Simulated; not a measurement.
## Geometry relaxation of CH₇FSi₂

- system: CH₇FSi₂, SMILES F[SiH2]C[SiH3]
- method: B3LYP/def2-SVP, RKS

The geometry comes from this level: PBE0-D4/def2-TZVP. Figures and captions count atoms from 1; the log counts them from 0 in places.

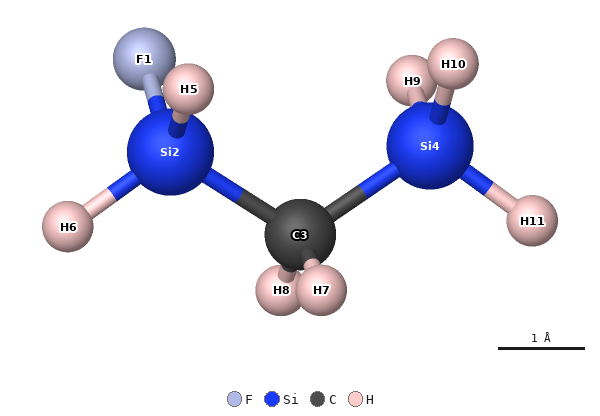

*The input geometry (ball-and-stick view, seen at a tilt; atoms are numbered from 1 in the order of the input).*

Bond lengths as drawn: C–H 1.10 Å, C–Si 1.85 to 1.88 Å, F–Si 1.60 Å and H–Si 1.48 to 1.49 Å.

### Results in brief

| quantity | value |
| --- | --- |
| outcome | converged |
| total energy | −720.955348 hartree |
| basis functions | 99 |
| largest force | 0.003 eV/Å |
| SCF solution under orbital rotations | stable |
| dipole moment | 1.93 D |
| hardware | 1 thread of Arm Neoverse V2, 24 GiB of memory available, shared host |
| wall time | 44 s |
| peak memory | 0.2 GiB |

### The input
```yaml
crystal:
  periodic: [false, false, false]
  atoms:
    - symbol: F
      position_ang: [-1.629100, 1.667400, 0.202000]
    - symbol: Si
      position_ang: [-0.069200, 1.498400, 0.534400]
    - symbol: C
      position_ang: [0.349200, -0.305900, 0.605500]
    - symbol: Si
      position_ang: [-0.157200, -1.306900, -0.899700]
    - symbol: H
      position_ang: [0.694000, 2.172900, -0.545000]
    - symbol: H
      position_ang: [0.175700, 2.177500, 1.831400]
    - symbol: H
      position_ang: [1.437100, -0.385200, 0.722600]
    - symbol: H
      position_ang: [-0.101300, -0.751100, 1.498900]
    - symbol: H
      position_ang: [-1.636400, -1.388400, -0.995700]
    - symbol: H
      position_ang: [0.369900, -0.665700, -2.134100]
    - symbol: H
      position_ang: [0.392600, -2.686000, -0.812200]
basis:
  gaussian:
    orbitals: def2-SVP
magnetization:
  spin_polarized: false
hamiltonian:
  xc: {name: B3LYP}
relax: {}
```

Launch command:
```bash
dft run molecule.yaml --threads 1 --pin off --max-ram 3480MiB --events-out events.jsonl --progress --plain --runs-dir runs
```

### The program's output
```
The last accepted step is kept in runs//last_step.txt (removed where the run ends without a failure and the disk answers)
Functional definition: B3LYP
  name "B3LYP"
  parameter a0 = 0.2
  parameter ax = 0.72
  parameter ac = 0.81
  exchange = (1 - a0 - ax)*slater_x + ax*b88_x + a0*exact_x
  correlation = (1 - ac)*vwn_rpa_c + ac*lyp_c
1025 factors; integrals over basis functions are off by at most 4.8e-4 eV
mean field evaluation 1: about -19612.4097 eV, gradient 5.2e1 eV
mean field evaluation 2: about -19608.1388 eV, gradient 6.6e1 eV
mean field evaluation 4: about -19618.1481 eV, gradient 2.7e0 eV
mean field evaluation 8: about -19618.1645 eV, gradient 6.0e-2 eV
mean field -19618.16452852 eV, -720.9542487537 hartree, gradient 1.5e-5 eV, S^2 0.000000; 0 other end points of the search recorded, 0 dependent functions left out
the calculation of the forces begins
reference -19618.16479663 eV, -720.9542586064 hartree; 25, 25 occupied and 74, 74 virtual orbitals, 1025 factors
relax step   1: F+E_penalty+E_count = -19618.16452852 eV  Δ(F+E_penalty+E_count) = +0.000e0 eV  max|allowed force component| = 1.031e0 eV/Å  Δτ_max = 0.0000 Å  (24 SCF iters, accepted)
these checks for a lower state are left out or cut short: starts, cluster_reference, orbital_swaps, neighbouring_geometries, increment
1025 factors; integrals over basis functions are off by at most 4.9e-4 eV
mean field evaluation 16: about -19618.1794 eV, gradient 1.3e0 eV
mean field -19618.18526494 eV, -720.9550108029 hartree, gradient 4.0e-5 eV, S^2 0.000000; 0 other end points of the search recorded, 0 dependent functions left out
[... from here on the field's lines of each further geometry are left out, up to the last ...]
relax step   2: F+E_penalty+E_count = -19618.18526494 eV  Δ(F+E_penalty+E_count) = -2.074e-2 eV  max|allowed force component| = 5.643e-1 eV/Å  Δτ_max = 0.0227 Å  (24 SCF iters, accepted)
relax step   3: F+E_penalty+E_count = -19618.19200974 eV  Δ(F+E_penalty+E_count) = -6.745e-3 eV  max|allowed force component| = 5.872e-2 eV/Å  Δτ_max = 0.0268 Å  (24 SCF iters, accepted)
relax step   4: F+E_penalty+E_count = -19618.19242381 eV  Δ(F+E_penalty+E_count) = -4.141e-4 eV  max|allowed force component| = 2.359e-2 eV/Å  Δτ_max = 0.0092 Å  (21 SCF iters, accepted)
relax step   5: F+E_penalty+E_count = -19618.19282567 eV  Δ(F+E_penalty+E_count) = -4.019e-4 eV  max|allowed force component| = 5.920e-3 eV/Å  Δτ_max = 0.0223 Å  (24 SCF iters, accepted)
relax step   6: F+E_penalty+E_count = -19618.19331790 eV  Δ(F+E_penalty+E_count) = -4.922e-4 eV  max|allowed force component| = 2.738e-2 eV/Å  Δτ_max = 0.0523 Å  (23 SCF iters, accepted)
relax step   7: F+E_penalty+E_count = -19618.19359979 eV  Δ(F+E_penalty+E_count) = -2.819e-4 eV  max|allowed force component| = 4.125e-2 eV/Å  Δτ_max = 0.0448 Å  (23 SCF iters, accepted)
relax step   8: F+E_penalty+E_count = -19618.19385988 eV  Δ(F+E_penalty+E_count) = -2.601e-4 eV  max|allowed force component| = 4.635e-2 eV/Å  Δτ_max = 0.0371 Å  (23 SCF iters, accepted)
relax step   9: F+E_penalty+E_count = -19618.19406206 eV  Δ(F+E_penalty+E_count) = -2.022e-4 eV  max|allowed force component| = 3.875e-2 eV/Å  Δτ_max = 0.0316 Å  (23 SCF iters, accepted)
relax step  10: F+E_penalty+E_count = -19618.19412710 eV  Δ(F+E_penalty+E_count) = -6.504e-5 eV  max|allowed force component| = 2.680e-2 eV/Å  Δτ_max = 0.0241 Å  (24 SCF iters, accepted)
relax step  11: F+E_penalty+E_count = -19618.19416569 eV  Δ(F+E_penalty+E_count) = -3.859e-5 eV  max|allowed force component| = 1.993e-2 eV/Å  Δτ_max = 0.0054 Å  (21 SCF iters, accepted)
relax step  12: F+E_penalty+E_count = -19618.19417231 eV  Δ(F+E_penalty+E_count) = -6.617e-6 eV  max|allowed force component| = 1.148e-2 eV/Å  Δτ_max = 0.0015 Å  (18 SCF iters, accepted)
the calculation of the forces begins
reference -19618.19444451 eV, -720.9553481459 hartree; 25, 25 occupied and 74, 74 virtual orbitals, 1025 factors
relax step  13: F+E_penalty+E_count = -19618.19417535 eV  Δ(F+E_penalty+E_count) = -3.043e-6 eV  max|allowed force component| = 2.847e-3 eV/Å  Δτ_max = 0.0005 Å  (18 SCF iters, accepted)
```

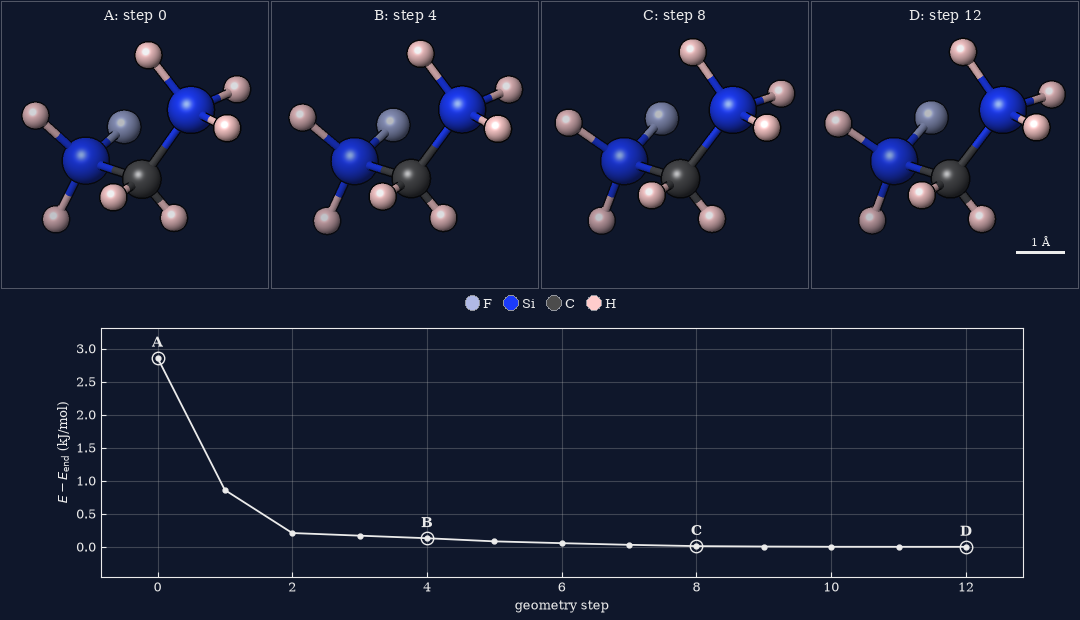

*Frames of the relaxation (ball-and-stick view, seen at a tilt) above the curves, on which the letters mark them (the first geometry is step 0 here and step 1 in the log).*

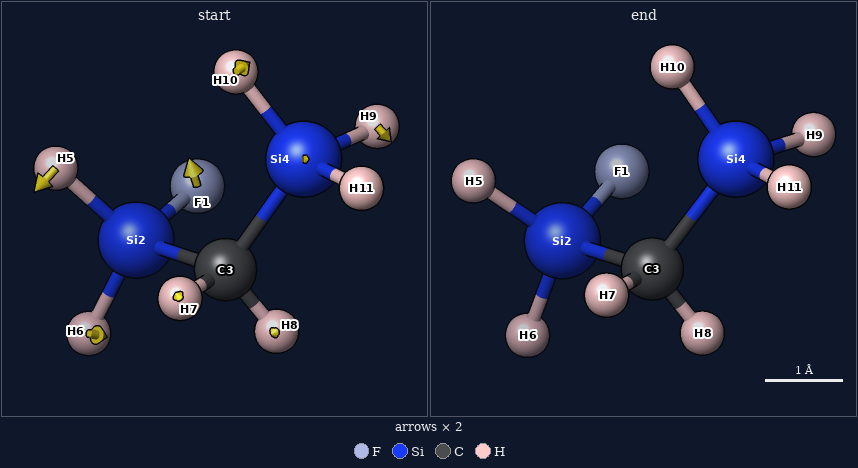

*Before (left) and after (right) the relaxation, at one scale (ball-and-stick view, seen at a tilt). The yellow arrows give the displacements, magnified 2 times.*

The largest move after the best rigid fit is that of H5, 0.23 Å. By element the largest moves are H 0.23 Å, F 0.22 Å, Si 0.05 Å, C 0.04 Å. Among the contacts that change: F1–Si2 1.604 → 1.635 Å, C3–Si4 1.877 → 1.897 Å, Si2–C3 1.854 → 1.871 Å, C3–H8 1.095 → 1.104 Å. Over 12 geometry steps the energy falls by 2.86 kJ/mol. The largest force component goes from 1 to 0.0028 eV/Å. (Atoms are counted from 1 in the order of the input.)

```
1025 factors; integrals over basis functions are off by at most 5.0e-4 eV
mean field -19618.19417535 eV, -720.9553382546 hartree, gradient 1.7e-5 eV, S^2 0.000000; 1 other end points of the search recorded, 0 dependent functions left out
the calculation of the forces begins
reference -19618.19444451 eV, -720.9553481459 hartree; 25, 25 occupied and 74, 74 virtual orbitals, 1025 factors
Total energy: -19618.19444451 eV, -720.9553481459 hartree
Atom 0 at    -1.577970     1.687245    -0.008532 Å, force    -0.001262     0.000233    -0.000460 eV/Å
Atom 1 at    -0.047000     1.524894     0.541081 Å, force     0.002847    -0.000868     0.001290 eV/Å
Atom 2 at     0.382491    -0.295852     0.589986 Å, force    -0.000673     0.000021    -0.000176 eV/Å
Atom 3 at    -0.195986    -1.327975    -0.892939 Å, force     0.000671    -0.000112     0.000394 eV/Å
Atom 4 at     0.845633     2.255068    -0.399832 Å, force    -0.000412     0.000213    -0.000223 eV/Å
Atom 5 at     0.009361     2.145826     1.893091 Å, force    -0.000472     0.000049    -0.000217 eV/Å
Atom 6 at     1.482122    -0.380244     0.666770 Å, force    -0.000188     0.000260    -0.000261 eV/Å
Atom 7 at    -0.033454    -0.747490     1.507706 Å, force    -0.000128     0.000294    -0.000154 eV/Å
Atom 8 at    -1.678276    -1.474280    -0.884042 Å, force    -0.000125    -0.000039    -0.000082 eV/Å
Atom 9 at     0.219484    -0.672857    -2.168109 Å, force    -0.000156    -0.000012    -0.000016 eV/Å
Atom 10 at     0.418896    -2.687336    -0.837078 Å, force    -0.000101    -0.000038    -0.000097 eV/Å
Dipole moment:     0.323293    -0.122408     0.205698 e Å
```

### Trajectory as extended XYZ (Å, eV, eV/Å), 13 frames, from step=1 to step=13
```
11
Properties=species:S:1:pos:R:3:forces:R:3 step=1 energy=-19618.16453
F    -1.6291    1.6674    0.2020   -1.0311   0.0926  -0.2377
Si   -0.0692    1.4984    0.5344    0.8343   0.2059   0.2367
C     0.3492   -0.3059    0.6055    0.0014   0.0408  -0.0669
Si   -0.1572   -1.3069   -0.8997   -0.0598  -0.1697  -0.1508
H     0.6940    2.1729   -0.5450    0.0713   0.0373  -0.0644
H     0.1757    2.1775    1.8314    0.0471   0.0302   0.0987
H     1.4371   -0.3852    0.7226    0.2870  -0.0332   0.0473
H    -0.1013   -0.7511    1.4989   -0.1122  -0.1272   0.2464
H    -1.6364   -1.3884   -0.9957   -0.1065  -0.0144  -0.0195
H     0.3699   -0.6657   -2.1341    0.0330   0.0407  -0.0879
H     0.3926   -2.6860   -0.8122    0.0356  -0.1032  -0.0017
11
Properties=species:S:1:pos:R:3:forces:R:3 step=2 energy=-19618.18527
F    -1.6408    1.6849    0.2005   -0.5643   0.0595  -0.1216
Si   -0.0704    1.5144    0.5428    0.5322   0.0806   0.0931
C     0.3499   -0.3003    0.6003    0.0078  -0.0359   0.0327
Si   -0.1588   -1.3218   -0.9040   -0.0412  -0.0483  -0.1150
H     0.7029    2.1906   -0.5340    0.0091   0.0225  -0.0058
H     0.1793    2.1847    1.8484    0.0003  -0.0111   0.0204
H     1.4438   -0.3812    0.7195    0.0831  -0.0073   0.0150
H    -0.0998   -0.7495    1.5000   -0.0265  -0.0402   0.0806
H    -1.6418   -1.4073   -1.0052   -0.0254  -0.0059   0.0054
H     0.3677   -0.6827   -2.1449    0.0094   0.0020  -0.0271
H     0.3932   -2.7047   -0.8154    0.0156  -0.0160   0.0224
11
Properties=species:S:1:pos:R:3:forces:R:3 step=3 energy=-19618.19201
F    -1.6515    1.6980    0.1946   -0.0230   0.0029  -0.0182
Si   -0.0661    1.5234    0.5426    0.0587  -0.0069   0.0536
C     0.3507   -0.3005    0.5977    0.0103   0.0198  -0.0091
Si   -0.1625   -1.3265   -0.9119    0.0007  -0.0320   0.0136
H     0.7105    2.2144   -0.5244   -0.0162  -0.0119   0.0101
H     0.1784    2.1756    1.8596   -0.0119   0.0024  -0.0113
H     1.4479   -0.3830    0.7164   -0.0180   0.0017  -0.0098
H    -0.0964   -0.7515    1.5024    0.0018   0.0196  -0.0314
H    -1.6475   -1.4186   -1.0061    0.0154   0.0038  -0.0037
H     0.3648   -0.6976   -2.1601   -0.0111  -0.0052   0.0162
H     0.3971   -2.7068   -0.8026   -0.0067   0.0059  -0.0101
11
Properties=species:S:1:pos:R:3:forces:R:3 step=4 energy=-19618.19242
F    -1.6489    1.6998    0.1887    0.0178  -0.0015   0.0063
Si   -0.0642    1.5257    0.5473   -0.0140  -0.0109  -0.0236
C     0.3524   -0.2981    0.5940    0.0053   0.0025   0.0063
Si   -0.1631   -1.3310   -0.9107   -0.0054   0.0176  -0.0037
H     0.7139    2.2174   -0.5169    0.0029   0.0049   0.0084
H     0.1716    2.1779    1.8652   -0.0061  -0.0087  -0.0020
H     1.4493   -0.3812    0.7110   -0.0047  -0.0019  -0.0022
H    -0.0941   -0.7483    1.4984    0.0024   0.0007  -0.0004
H    -1.6476   -1.4215   -1.0050    0.0032  -0.0028   0.0053
H     0.3601   -0.7023   -2.1598   -0.0007  -0.0057  -0.0001
H     0.3959   -2.7114   -0.8041   -0.0007   0.0059   0.0056
11
Properties=species:S:1:pos:R:3:forces:R:3 step=5 energy=-19618.19283
F    -1.6424    1.7005    0.1698    0.0003  -0.0022  -0.0043
Si   -0.0624    1.5262    0.5462    0.0002  -0.0021  -0.0042
C     0.3559   -0.2965    0.5911   -0.0041   0.0002  -0.0012
Si   -0.1666   -1.3310   -0.9098   -0.0033   0.0043   0.0017
H     0.7282    2.2267   -0.5027    0.0024   0.0023   0.0033
H     0.1544    2.1688    1.8716   -0.0018   0.0022   0.0029
H     1.4529   -0.3801    0.7037    0.0010  -0.0014   0.0010
H    -0.0882   -0.7455    1.4972    0.0059  -0.0025  -0.0034
H    -1.6511   -1.4277   -0.9929    0.0004   0.0008   0.0021
H     0.3470   -0.7053   -2.1643   -0.0019  -0.0006   0.0014
H     0.3975   -2.7090   -0.8020    0.0008  -0.0011   0.0007
11
Properties=species:S:1:pos:R:3:forces:R:3 step=6 energy=-19618.19332
F    -1.6271    1.6994    0.1209    0.0160  -0.0053  -0.0054
Si   -0.0583    1.5272    0.5451   -0.0030   0.0274   0.0099
C     0.3647   -0.2939    0.5852   -0.0094  -0.0044   0.0007
Si   -0.1749   -1.3323   -0.9065   -0.0063  -0.0002   0.0014
H     0.7629    2.2457   -0.4685   -0.0093  -0.0106   0.0078
H     0.1123    2.1542    1.8854   -0.0024   0.0024  -0.0107
H     1.4625   -0.3778    0.6873    0.0037   0.0002   0.0036
H    -0.0716   -0.7423    1.4955    0.0098  -0.0057  -0.0050
H    -1.6600   -1.4396   -0.9633    0.0037   0.0007  -0.0013
H     0.3142   -0.7081   -2.1715   -0.0028   0.0005   0.0053
H     0.4007   -2.7056   -0.8015    0.0000  -0.0050  -0.0061
11
Properties=species:S:1:pos:R:3:forces:R:3 step=7 energy=-19618.19360
F    -1.6132    1.6959    0.0785    0.0334  -0.0053   0.0014
Si   -0.0550    1.5274    0.5446   -0.0106   0.0413   0.0100
C     0.3721   -0.2928    0.5834   -0.0082  -0.0062   0.0062
Si   -0.1820   -1.3317   -0.9027   -0.0075  -0.0077  -0.0054
H     0.7908    2.2554   -0.4427   -0.0185  -0.0165   0.0161
H     0.0764    2.1471    1.8937   -0.0036  -0.0032  -0.0273
H     1.4707   -0.3762    0.6764    0.0015   0.0000   0.0011
H    -0.0563   -0.7423    1.4969    0.0087  -0.0051  -0.0059
H    -1.6672   -1.4486   -0.9387    0.0086   0.0038  -0.0009
H     0.2864   -0.7052   -2.1746   -0.0044   0.0024   0.0098
H     0.4024   -2.7020   -0.8068    0.0007  -0.0036  -0.0052
11
Properties=species:S:1:pos:R:3:forces:R:3 step=8 energy=-19618.19386
F    -1.6013    1.6906    0.0438    0.0464  -0.0047   0.0099
Si   -0.0525    1.5262    0.5435   -0.0215   0.0392   0.0047
C     0.3776   -0.2938    0.5848   -0.0011  -0.0047   0.0106
Si   -0.1875   -1.3307   -0.8990   -0.0083  -0.0008  -0.0065
H     0.8118    2.2579   -0.4250   -0.0200  -0.0178   0.0174
H     0.0485    2.1458    1.8956   -0.0042  -0.0093  -0.0318
H     1.4769   -0.3766    0.6703   -0.0025   0.0004  -0.0012
H    -0.0442   -0.7450    1.5005    0.0051  -0.0001  -0.0061
H    -1.6725   -1.4536   -0.9183    0.0118  -0.0007  -0.0011
H     0.2632   -0.6952   -2.1729   -0.0036  -0.0032   0.0097
H     0.4052   -2.6986   -0.8152   -0.0020   0.0016  -0.0056
11
Properties=species:S:1:pos:R:3:forces:R:3 step=9 energy=-19618.19406
F    -1.5896    1.6863    0.0148    0.0388  -0.0023   0.0129
Si   -0.0498    1.5253    0.5429   -0.0241   0.0219  -0.0050
C     0.3815   -0.2949    0.5882    0.0014  -0.0030   0.0075
Si   -0.1925   -1.3283   -0.8953   -0.0023  -0.0087  -0.0097
H     0.8295    2.2557   -0.4120   -0.0122  -0.0085   0.0136
H     0.0256    2.1473    1.8950   -0.0019  -0.0090  -0.0233
H     1.4813   -0.3776    0.6676   -0.0050  -0.0005  -0.0030
H    -0.0353   -0.7472    1.5055    0.0007   0.0016  -0.0049
H    -1.6765   -1.4620   -0.9011    0.0086   0.0039   0.0015
H     0.2422   -0.6842   -2.1703   -0.0045   0.0012   0.0088
H     0.4089   -2.6934   -0.8274    0.0005   0.0034   0.0017
11
Properties=species:S:1:pos:R:3:forces:R:3 step=10 energy=-19618.19413
F    -1.5801    1.6846   -0.0072    0.0268  -0.0018   0.0096
Si   -0.0474    1.5240    0.5409   -0.0248   0.0063  -0.0042
C     0.3830   -0.2965    0.5903    0.0061  -0.0013  -0.0002
Si   -0.1955   -1.3283   -0.8930   -0.0036   0.0124   0.0024
H     0.8432    2.2548   -0.4019   -0.0024  -0.0036   0.0026
H     0.0099    2.1467    1.8925   -0.0004  -0.0041  -0.0062
H     1.4829   -0.3803    0.6659   -0.0020   0.0007   0.0009
H    -0.0317   -0.7489    1.5082   -0.0008   0.0030  -0.0003
H    -1.6785   -1.4686   -0.8859    0.0042  -0.0067  -0.0016
H     0.2231   -0.6714   -2.1666    0.0005  -0.0095   0.0016
H     0.4164   -2.6892   -0.8351   -0.0036   0.0047  -0.0047
11
Properties=species:S:1:pos:R:3:forces:R:3 step=11 energy=-19618.19417
F    -1.5781    1.6863   -0.0097    0.0198  -0.0024   0.0073
Si   -0.0468    1.5245    0.5412   -0.0199   0.0028  -0.0062
C     0.3829   -0.2961    0.5906    0.0006   0.0009  -0.0036
Si   -0.1963   -1.3276   -0.8927    0.0018  -0.0012  -0.0011
H     0.8458    2.2549   -0.3996    0.0007  -0.0003  -0.0009
H     0.0084    2.1465    1.8927   -0.0002  -0.0009   0.0009
H     1.4826   -0.3805    0.6663   -0.0007   0.0001   0.0005
H    -0.0323   -0.7479    1.5085   -0.0009   0.0002   0.0005
H    -1.6787   -1.4736   -0.8839    0.0006   0.0003   0.0003
H     0.2196   -0.6722   -2.1676   -0.0012  -0.0004   0.0018
H     0.4182   -2.6872   -0.8375   -0.0006   0.0009   0.0005
11
Properties=species:S:1:pos:R:3:forces:R:3 step=12 energy=-19618.19417
F    -1.5781    1.6871   -0.0085    0.0101  -0.0006   0.0042
Si   -0.0468    1.5250    0.5413   -0.0115  -0.0010  -0.0065
C     0.3825   -0.2958    0.5901    0.0001  -0.0011  -0.0007
Si   -0.1959   -1.3279   -0.8929   -0.0005   0.0005  -0.0005
H     0.8456    2.2547   -0.4001    0.0006   0.0016   0.0008
H     0.0092    2.1460    1.8932    0.0006   0.0004   0.0001
H     1.4822   -0.3802    0.6666    0.0002  -0.0001   0.0005
H    -0.0334   -0.7473    1.5079   -0.0001  -0.0008   0.0008
H    -1.6782   -1.4743   -0.8843   -0.0004   0.0004   0.0005
H     0.2196   -0.6727   -2.1680    0.0001   0.0000   0.0001
H     0.4187   -2.6874   -0.8373    0.0007   0.0005   0.0007
11
Properties=species:S:1:pos:R:3:forces:R:3 step=13 energy=-19618.19418
F    -1.5780    1.6872   -0.0085   -0.0013   0.0002  -0.0005
Si   -0.0470    1.5249    0.5411    0.0028  -0.0009   0.0013
C     0.3825   -0.2959    0.5900   -0.0007   0.0000  -0.0002
Si   -0.1960   -1.3280   -0.8929    0.0007  -0.0001   0.0004
H     0.8456    2.2551   -0.3998   -0.0004   0.0002  -0.0002
H     0.0094    2.1458    1.8931   -0.0005   0.0000  -0.0002
H     1.4821   -0.3802    0.6668   -0.0002   0.0003  -0.0003
H    -0.0335   -0.7475    1.5077   -0.0001   0.0003  -0.0002
H    -1.6783   -1.4743   -0.8840   -0.0001   0.0000  -0.0001
H     0.2195   -0.6729   -2.1681   -0.0002   0.0000   0.0000
H     0.4189   -2.6873   -0.8371   -0.0001   0.0000  -0.0001
```

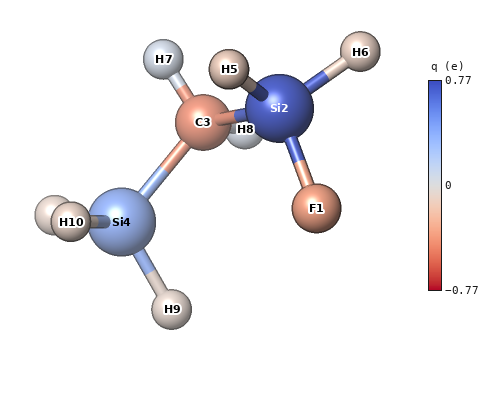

*Mulliken charges, as the colour of each atom (ball-and-stick view, seen at a tilt; atoms are numbered from 1 in the order of the input).*

By element: F −0.35, Si +0.41 to +0.73, C −0.45 and H −0.12 to +0.08 e.
